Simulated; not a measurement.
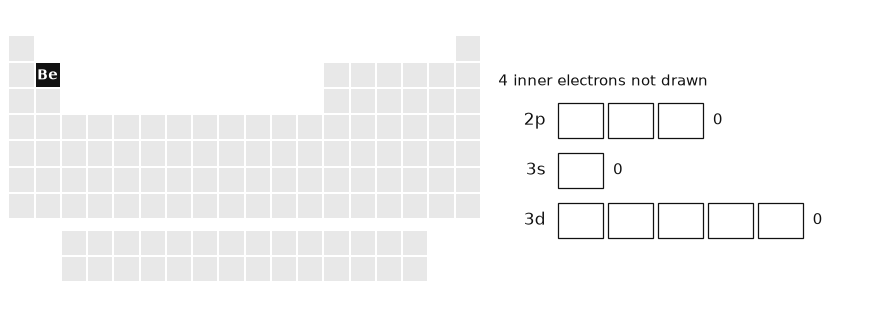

Figure 1. Left, the place of beryllium in the periodic table; right, the outer shells as the input fills them: a box for each of the 2l + 1 orbitals, shaded by the share of the shell that is filled, with the electron count at the right.

**Run report: Be, atomic calculation**

System: a free Be atom in the configuration [He] 2s2.
Method: scalar-relativistic Kohn-Sham, LDA (Slater exchange, Perdew-Wang correlation), spin-unpolarised, spherical densities, finite nucleus (the in-house radial solver).

The input:
```
Z 4
configuration [He] 2s2 2p0 3s0 3d0
relativity scalar-relativistic
functional lda,pw
spin unpolarised
nucleus finite rms 2.519 fm
c 137.035999084
```

Energies in input and log are in hartree, lengths in bohr (the nuclear radius in fm).

Hardware: 1 CPU thread, shared host.

Log:
```
1s      1   2.0000          -3.85671910
2s      1   2.0000          -0.20580353
2p      1   0.0000          -0.07717445
3s      1   0.0000          -0.00126545
3d      1   0.0000           0.00150606
Etot -14.449301348509367
Ekin 14.316845996007773
Encl -33.36806070040457
Eh 7.116576343146851
Exc -2.514662987259419
err 1.0942226874608086e-10
it 13
```

Orbitals:

| orbital | occupation | energy (eV) | ⟨r⟩ (bohr) | outer maximum (bohr) |
| --- | --- | --- | --- | --- |
| 1s | 2 | −104.947 | 0.4250 | 0.269 |
| 2s | 2 | −5.600 | 2.619 | 2.04 |
| 2p | 0 | −2.100 | 3.186 | 2.28 |

Slater integrals of the outer shells (hartree):

| integral | value |
| --- | --- |
| F0(2s,2s) | 0.3471 |
| F0(2s,1s) | 0.4918 |
| G0(2s,1s) | 0.0312 |
| F0(2s,2p) | 0.3152 |
| G1(2s,2p) | 0.1940 |
| F0(1s,1s) | 2.2277 |
| F0(1s,2p) | 0.4204 |
| G1(1s,2p) | 0.0269 |
| F0(2p,2p) | 0.2896 |
| F2(2p,2p) | 0.1303 |

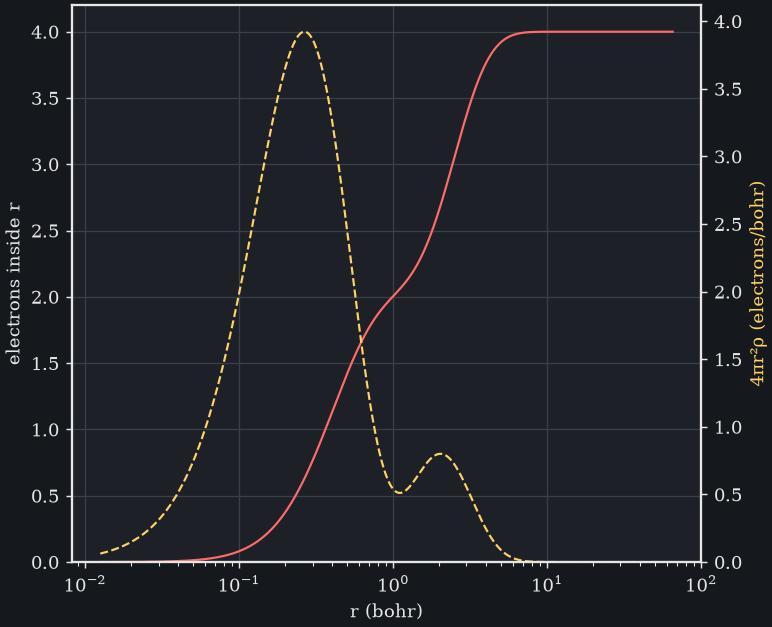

Figure 2. The number of electrons inside radius r (solid) and the radial density 4πr²ρ (dashed). The count levels off at 4 electrons. Half of them lie within 0.992 bohr, 90 % within 3.49 bohr and 99 % within 5.62 bohr. The radial density has a minimum at 1.11 bohr, where the count stands at 2.1; this parts the shells that the density resolves.

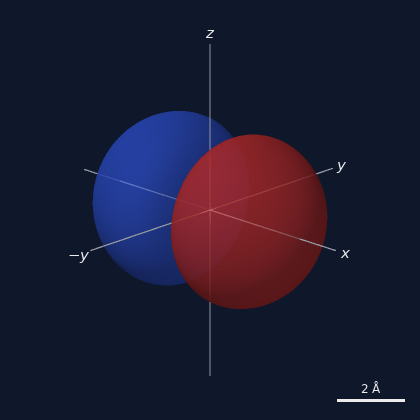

Figure 3. The 2p(x) orbital. The radial function comes from the spherical calculation and is multiplied by a real spherical harmonic; the overall sign is chosen so that the largest lobe of P(r) is positive; at the scalar-relativistic level it is the large component. The surface of constant |ψ| that holds about 95 % of the electron is drawn, red where ψ is positive and blue where it is negative. It has the nodal plane yz and no radial node. The maximum of P² lies at 2.28 bohr, ⟨r⟩ = 3.19 bohr, 90 % of the charge lies within 5.40 bohr, and the eigenvalue is −2.10 eV (the orbital is empty).

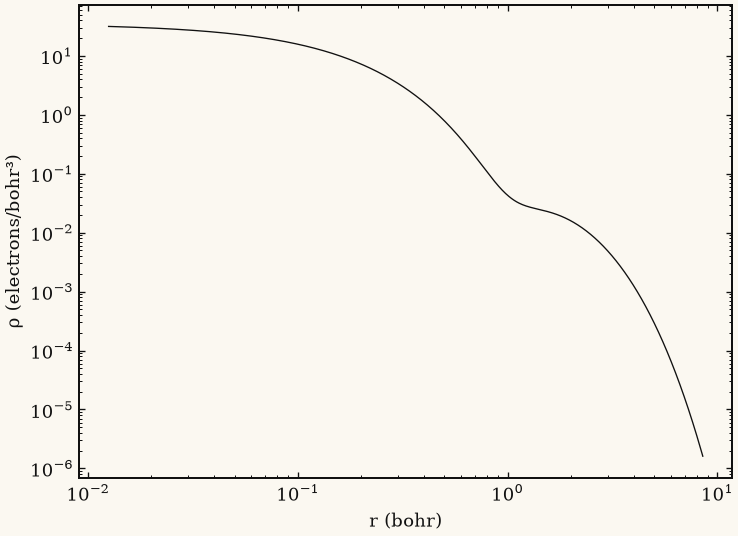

Figure 4. The electron density ρ(r) on a logarithmic scale. The density falls from 32 electrons/bohr³ at the inner end (r = 0.013 bohr) to 0.001 at r = 4.15 bohr, a common measure of the size of an atom or ion. The highest occupied orbital, 2s (⟨r⟩ = 2.62 bohr, −5.60 eV), is also the most diffuse and sets the fall-off far out: over the last part drawn ln ρ falls by 1.5 per bohr, against 2√(−2ε) = 1.3 for the pure exponential. The steps in the slope mark the shells; the radial density has its minima at 1.1 bohr.

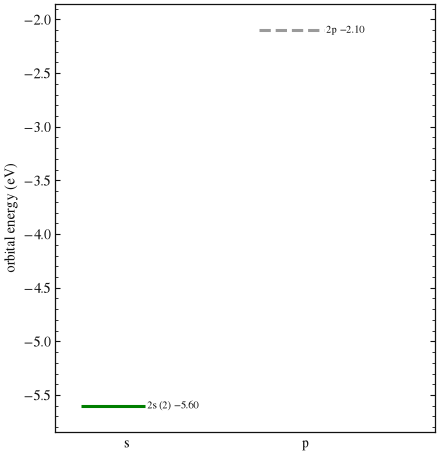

Figure 5. The outer levels are drawn (occupations in brackets, empty levels dashed). The highest occupied level is 2s at −5.60 eV. The lowest empty level drawn is 2p at −2.10 eV.

Key numbers:

```tsv
quantity	value
outcome	converged
total energy	−14.449301 hartree
kinetic energy	14.316846 hartree
electron–nucleus energy	−33.368061 hartree
Hartree energy	7.116576 hartree
exchange–correlation energy	−2.514663 hartree
radius at density 0.001 e/bohr³	4.15 bohr
SCF iterations	13
wall time	3.9 s
```
